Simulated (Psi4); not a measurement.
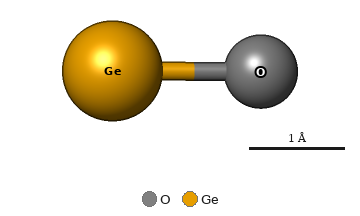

**Figure 1.** The structure as given in the input (ball-and-stick view, seen on its broad side). Sticks mark near contacts. Bond lengths as drawn: Ge–O 1.58 Å.

## GeO: geometry relaxation (part 1 of 4)

System: GeO, SMILES [O]=[Ge].
Method: CAM-B3LYP/def2-SVP, RKS (Psi4 1.11).

The geometry comes from this level: GFN2-xTB.

The input (input.dat):
```
memory 1600 mb

molecule {
  0 1
  O      0.00000000     0.00000000     0.00000000
  Ge     0.00000000     0.00000000     2.97913434
  units au
  symmetry c1
}

set basis def2-SVP
set puream true
set scf_type pk
set dft_radial_points 99
set dft_spherical_points 590
set g_convergence gau_tight
set geom_maxiter 50

result = optimize('cam-b3lyp')
print_variables()
```

Hardware: 1 thread of Intel Xeon @ 2.50GHz (Skylake/Cascade Lake), 16 GiB of memory available, shared host.

Command:
```bash
psi4 input.dat output.dat -n 1
```

The program's output:
```
Psi4 1.11 release

gradient() will perform analytic gradient computation.

   => Loading Basis Set <=

    Name: DEF2-SVP
    Role: ORBITAL
    Keyword: BASIS

         ---------------------------------------------------------
                                   SCF
                              RKS Reference
                        1 Threads,   1525 MiB Core
         ---------------------------------------------------------

  ==> Geometry <==

    Molecular point group: c1
    Full point group: C_inf_v

    Geometry (in Bohr), charge = 0, multiplicity = 1:

       Center              X                  Y                   Z               Mass
    ------------   -----------------  -----------------  -----------------  -----------------
         O            0.000000000000     0.000000000000    -2.449184715334    15.994914619570
         GE           0.000000000000     0.000000000000     0.529949624666    73.921177761000

  Running in c1 symmetry.

  Rotational constants: A = ************  B =      0.51582  C =      0.51582 [cm^-1]
  Rotational constants: A = ************  B =  15463.98357  C =  15463.98357 [MHz]
  Nuclear repulsion =   85.931002359564630

  Charge       = 0
  Multiplicity = 1
  Electrons    = 40
  Nalpha       = 20
  Nbeta        = 20

  ==> Algorithm <==

  SCF Algorithm Type is PK.
  DIIS enabled.
  MOM disabled.
  Fractional occupation disabled.
  Guess Type is SAD.
  Energy threshold   = 1.00e-08
  Density threshold  = 1.00e-08
  Integral threshold = 1.00e-12

  ==> Primary Basis <==

  Basis Set: DEF2-SVP
    Blend: DEF2-SVP
    Number of shells: 18
    Number of basis functions: 46
    Number of Cartesian functions: 50
    Spherical Harmonics?: true
    Max angular momentum: 2

  ==> DFT Potential <==

   => LibXC <=

    Version 7.1.2

   => Composite Functional: CAM-B3LYP <=

    CAM-B3LYP Hyb-GGA Exchange-Correlation Functional

    Deriv               =              1
    GGA                 =           TRUE
    Meta                =          FALSE

    Exchange Hybrid     =           TRUE
    MP2 Hybrid          =          FALSE

   => Exchange Functionals <=

    0.3500         Becke 88 [omega = 0.3300]
    0.4600   Short-range recipe for B88 functional - erf [omega = 0.3300]

   => Exact (HF) Exchange <=

    0.4600            HF,LR [omega = 0.3300]
    0.1900               HF

   => Correlation Functionals <=

    0.1900   Vosko, Wilk & Nusair (VWN5)
    0.8100   Lee, Yang & Parr

   => LibXC Density Thresholds  <==

    XC_HYB_GGA_XC_CAM_B3LYP:  1.00E-14

   => Molecular Quadrature <=

    Radial Scheme          =       TREUTLER
    Pruning Scheme         =           NONE
    Nuclear Scheme         =       TREUTLER

    Blocking Scheme        =         OCTREE
    BS radius alpha        =              1
    Pruning alpha          =              1
    Radial Points          =             99
    Spherical Points       =            590
    Total Points           =         109296
    Total Blocks           =            893
    Max Points             =            256
    Max Functions          =             46
    Weights Tolerance      =       1.00E-15

  ==> Integral Setup <==

  Using in-core PK algorithm.
   Calculation information:
      Number of atoms:                   2
      Number of AO shells:              18
      Number of primitives:             42
      Number of atomic orbitals:        50
      Number of basis functions:        46

      Integral cutoff                 1.00e-12
      Number of threads:                 1

  Performing in-core PK
  Using 1754463 doubles for integral storage.
  We computed 14195 shell quartets total.
  Whereas there are 14706 unique shell quartets.

  Computing range-separated integrals for PK
  We computed 14195 wK shell quartets total.
  Whereas there are 14706 wK unique shell quartets.

  ==> DiskJK: Disk-Based J/K Matrices <==

    J tasked:                  Yes
    K tasked:                  Yes
    wK tasked:                 Yes
    Omega:               3.300E-01
    Memory [MiB]:             1021
    Schwarz Cutoff:          1E-12

  Cached 100.0% of DFT collocation blocks in 0.120 [GiB].

  Minimum eigenvalue in the overlap matrix is 2.4264453023E-02.
  Reciprocal condition number of the overlap matrix is 7.5556911059E-03.
    Using symmetric orthogonalization.

  ==> Pre-Iterations <==

  SCF Guess: Superposition of Atomic Densities via on-the-fly atomic UHF (no occupation information).

   -------------------------
    Irrep   Nso     Nmo
   -------------------------
     A         46      46
   -------------------------
    Total      46      46
   -------------------------

  ==> Iterations <==

                        Total Energy        Delta E     RMS |[F,P]|

   @RKS iter SAD: -2148.18709821580251   -2.14819e+03   0.00000e+00
   @RKS iter   1: -2150.94817793451739   -2.76108e+00   4.85200e-02 DIIS/ADIIS
   @RKS iter   2: -2150.52901425104483    4.19164e-01   6.72869e-02 DIIS/ADIIS
   @RKS iter   3: -2151.99586582256006   -1.46685e+00   1.97369e-03 DIIS/ADIIS
   @RKS iter   4: -2151.99329561816921    2.57020e-03   2.40168e-03 DIIS/ADIIS
   @RKS iter   5: -2151.99812031655347   -4.82470e-03   3.11105e-04 DIIS/ADIIS
   @RKS iter   6: -2151.99820442472264   -8.41082e-05   2.13585e-05 DIIS
   @RKS iter   7: -2151.99820478147058   -3.56748e-07   3.18281e-06 DIIS
   @RKS iter   8: -2151.99820479244045   -1.09699e-08   3.31197e-07 DIIS
   @RKS iter   9: -2151.99820479280470   -3.64253e-10   7.85228e-08 DIIS
   @RKS iter  10: -2151.99820479282198   -1.72804e-11   3.68751e-08 DIIS
   @RKS iter  11: -2151.99820479282198    0.00000e+00   2.49509e-09 DIIS
  Energy and wave function converged.

  ==> Post-Iterations <==

   Electrons on quadrature grid:
      Ntotal   =   39.9999999955 ; deviation = -4.537e-09

    Orbital Energies [Eh]
    ---------------------

    Doubly Occupied:

       1A   -398.785131     2A    -49.848473     3A    -44.385072
       4A    -44.385072     5A    -44.381203     6A    -19.189036
       7A     -6.311128     8A     -4.488696     9A     -4.488696
      10A     -4.479799    11A     -1.319459    12A     -1.311728
      13A     -1.311728    14A     -1.305546    15A     -1.305546
      16A     -0.984060    17A     -0.518939    18A     -0.383499
      19A     -0.383499    20A     -0.360676

    Virtual:

      21A     -0.022270    22A     -0.022270    23A      0.104596
      24A      0.197301    25A      0.383173    26A      0.383173
      27A      0.441422    28A      0.441422    29A      0.459341
      30A      0.540310    31A      0.540310    32A      0.777300
      33A      1.110826    34A      1.116538    35A      1.116538
      36A      1.341091    37A      2.317194    38A      2.388597
      39A      2.388597    40A      2.405019    41A      2.405019
      42A      2.732886    43A      2.732886    44A      2.849432
      45A      2.849432    46A      3.523918

    Final Occupation by Irrep:
              A
    DOCC [    20 ]
    NA   [    20 ]
    NB   [    20 ]

  @RKS Final Energy: -2151.99820479282198

   => Energetics <=

    Nuclear Repulsion Energy =             85.9310023595646300
    One-Electron Energy =               -3168.9515062160571688
    Two-Electron Energy =                 999.1958567086059020
    DFT Exchange-Correlation Energy =     -68.1735576449350589
    Empirical Dispersion Energy =           0.0000000000000000
    VV10 Nonlocal Energy =                  0.0000000000000000
    Total Energy =                      -2151.9982047928219799

Computation Completed

Properties will be evaluated at   0.000000,   0.000000,   0.000000 [a0]

Properties computed using the SCF density matrix

 Multipole Moments:

 ------------------------------------------------------------------------------------
     Multipole            Electronic (a.u.)      Nuclear  (a.u.)        Total (a.u.)
 ------------------------------------------------------------------------------------

 L = 1.  Multiply by 2.5417464519 to convert [e a0] to [Debye]
 Dipole X            :         -0.0000000            0.0000000           -0.0000000
 Dipole Y            :          0.0000000            0.0000000            0.0000000
 Dipole Z            :          3.7773080           -2.6350897            1.1422183
 Magnitude           :                                                    1.1422183

 ------------------------------------------------------------------------------------

	total time  =          4 seconds =       0.07 minutes

         ------------------------------------------------------------
                                   SCF GRAD
         ------------------------------------------------------------

  ==> Geometry <==

    Molecular point group: c1
    Full point group: C_inf_v

    Geometry (in Bohr), charge = 0, multiplicity = 1:

       Center              X                  Y                   Z               Mass
    ------------   -----------------  -----------------  -----------------  -----------------
         O            0.000000000000     0.000000000000    -2.449184715334    15.994914619570
         GE           0.000000000000     0.000000000000     0.529949624666    73.921177761000

  Nuclear repulsion =   85.931002359564630

  ==> Basis Set <==

  Basis Set: DEF2-SVP
    Blend: DEF2-SVP
    Number of shells: 18
    Number of basis functions: 46
    Number of Cartesian functions: 50
    Spherical Harmonics?: true
    Max angular momentum: 2

  ==> DirectJKGrad: Integral-Direct SCF Gradients <==

    Gradient:                    1
    J tasked:                  Yes
    K tasked:                  Yes
    wK tasked:                 Yes
    Omega:               3.300E-01
    Integrals threads:           1
    Schwarz Cutoff:          1E-12

   => Molecular Quadrature <=

    Radial Scheme          =       TREUTLER
    Pruning Scheme         =           NONE
    Nuclear Scheme         =       TREUTLER

    Blocking Scheme        =         OCTREE
    BS radius alpha        =              1
    Pruning alpha          =              1
    Radial Points          =             99
    Spherical Points       =            590
    Total Points           =         109296
    Total Blocks           =            893
    Max Points             =            256
    Max Functions          =             46
    Weights Tolerance      =       1.00E-15

  -Total Gradient:
     Atom            X                  Y                   Z
    ------   -----------------  -----------------  -----------------
       1        0.000000000013    -0.000000000008     0.047141324033
       2       -0.000000000013     0.000000000008    -0.047140702363

	total time  =          2 seconds =       0.03 minutes

    			-----------------------------------------

    			 OPTKING 3.0: for geometry optimizations

    			        with contributions from

    			-----------------------------------------

	                            ===> Fragment 1 <==

	 Z (Atomic Numbers)          Masses                          Geom
	       8.000000            15.994915          0.00000000  0.00000000 -2.44918472
	      32.000000            73.921178          0.00000000  0.00000000  0.52994962

	 - Coordinate -           - BOHR/RAD -       - ANG/DEG -
	 R(1,2)           =         2.979134           1.576490

	        --- Internal Coordinate Step in ANG or DEG, aJ/ANG or AJ/DEG ---
	-------------------------------------------------------------------------------
	           Coordinate      Previous         Force          Change          New
	           ----------      --------        ------          ------        ------
	               R(1,2)       1.57649        0.38838        0.04420       1.62069
	-------------------------------------------------------------------------------

	                                 ==> Convergence Check <==

	Measures of convergence in internal coordinates in au.

	Criteria marked as inactive (o), active & met (*), and active & unmet ( ).

	----------------------------------------------------------------------------------------------~
	   Step    Total Energy     Delta E     Max Force     RMS Force      Max Disp      RMS Disp   ~
	----------------------------------------------------------------------------------------------~
	  Convergence Criteria              o    1.50e-05 *    1.00e-05 *    6.00e-05 *    4.00e-05 *~
	----------------------------------------------------------------------------------------------~
	     1   -2151.99820479   -2.15e+03 o    4.71e-02      4.71e-02      8.35e-02      8.35e-02    ~
	----------------------------------------------------------------------------------------------

Next Geometry in Ang
	Fragment 1 (Ang)

	    O   0.0000000000   0.0000000000  -1.3181520815
	   Ge   0.0000000000   0.0000000000   0.3025366096

    Structure for next step:
    Molecular point group: c1
    Full point group: C_inf_v

    Geometry (in Bohr), charge = 0, multiplicity = 1:

    O            0.000000000000     0.000000000000    -2.517850395478
    GE           0.000000000000     0.000000000000     0.544807365363

gradient() will perform analytic gradient computation.

  ==> Geometry <==

    Molecular point group: c1
    Full point group: C_inf_v

    Geometry (in Bohr), charge = 0, multiplicity = 1:

       Center              X                  Y                   Z               Mass
    ------------   -----------------  -----------------  -----------------  -----------------
         O            0.000000000000     0.000000000000    -2.517850395478    15.994914619570
         GE           0.000000000000     0.000000000000     0.544807365363    73.921177761000

  Running in c1 symmetry.

  Rotational constants: A = ************  B =      0.48807  C =      0.48807 [cm^-1]
  Rotational constants: A = ************  B =  14632.03114  C =  14632.03114 [MHz]
  Nuclear repulsion =   83.587530828034204

  Charge       = 0
  Multiplicity = 1
  Electrons    = 40
  Nalpha       = 20
  Nbeta        = 20

  ==> Algorithm <==

  SCF Algorithm Type is PK.
  DIIS enabled.
  MOM disabled.
  Fractional occupation disabled.
  Guess Type is READ.
  Energy threshold   = 1.00e-08
  Density threshold  = 1.00e-08
  Integral threshold = 1.00e-12

   => Molecular Quadrature <=

    Radial Scheme          =       TREUTLER
    Pruning Scheme         =           NONE
    Nuclear Scheme         =       TREUTLER

    Blocking Scheme        =         OCTREE
    BS radius alpha        =              1
    Pruning alpha          =              1
    Radial Points          =             99
    Spherical Points       =            590
    Total Points           =         109314
    Total Blocks           =            889
    Max Points             =            256
    Max Functions          =             46
    Weights Tolerance      =       1.00E-15

   => Loading Basis Set <=

    Name: DEF2-SVP
    Role: ORBITAL
    Keyword: BASIS

  Reading orbitals from file scr/output.default.4092.180.npy, no projection.

  ==> DiskJK: Disk-Based J/K Matrices <==

    J tasked:                  Yes
    K tasked:                  Yes
    wK tasked:                 Yes
    Omega:               3.300E-01
    Memory [MiB]:             1021
    Schwarz Cutoff:          1E-12

  Cached 100.0% of DFT collocation blocks in 0.120 [GiB].

  Minimum eigenvalue in the overlap matrix is 2.7356624574E-02.
  Reciprocal condition number of the overlap matrix is 8.6129431658E-03.
    Using symmetric orthogonalization.

  ==> Pre-Iterations <==

  SCF Guess: Orbitals guess was supplied from a previous computation.
```

Cost: the Psi4 run behind this (2 atoms in its input) took 25 s of wall time on one thread of Intel Xeon Platinum 8259CL (Skylake/Cascade Lake). The machine was shared with other jobs, which can slow a run.
